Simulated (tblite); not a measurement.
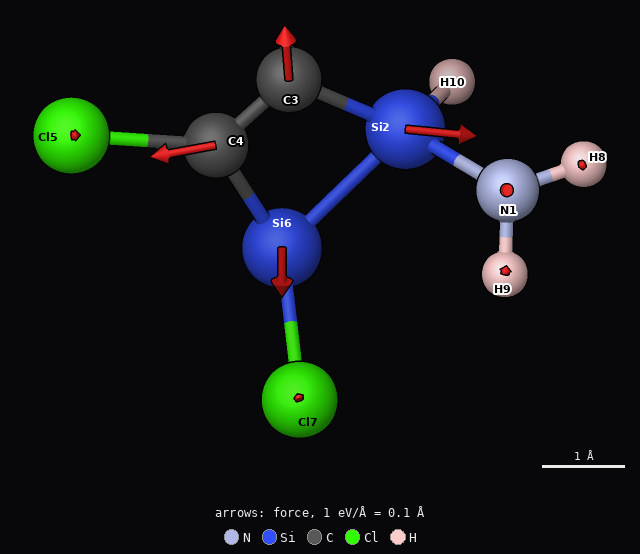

Starting geometry of C2H4Cl2NSi2 (multiplicity 2) with the computed forces as red arrows. A ball-and-stick model, seen face on.

These are results of GFN2-xTB geometry optimisation, gas phase (tblite), not measurements. 

Question: Is this structure relaxed? If not, where do the atoms go?

Answer: It isn't relaxed: the largest force vector, on a Si atom, is 9.25 eV/Å. The final displacements have little in common with the starting forces (cosine between the two patterns 0.26). The largest moves after the best rigid fit, 0.58 Å, are those of H atoms. Largest moves by element: H 0.58 Å, Cl 0.44 Å, N 0.41 Å, Si 0.28 Å, C 0.10 Å. Some distances before and after: C–Si 1.703 → 1.905 Å, C–Si 1.753 → 1.949 Å, Si–Si 2.168 → 2.333 Å, C–Cl 1.852 → 1.717 Å. Bond angles that change, for instance: Si–Si–H 110.1° → 126.9°, Si–Si–H 110.9° → 124.3°, Si–N–H 108.8° → 119.4°. After 71 geometry steps the energy has fallen by 2.061 eV. The run took 0.95 s on 1 thread of Arm Neoverse N1 (shared host).
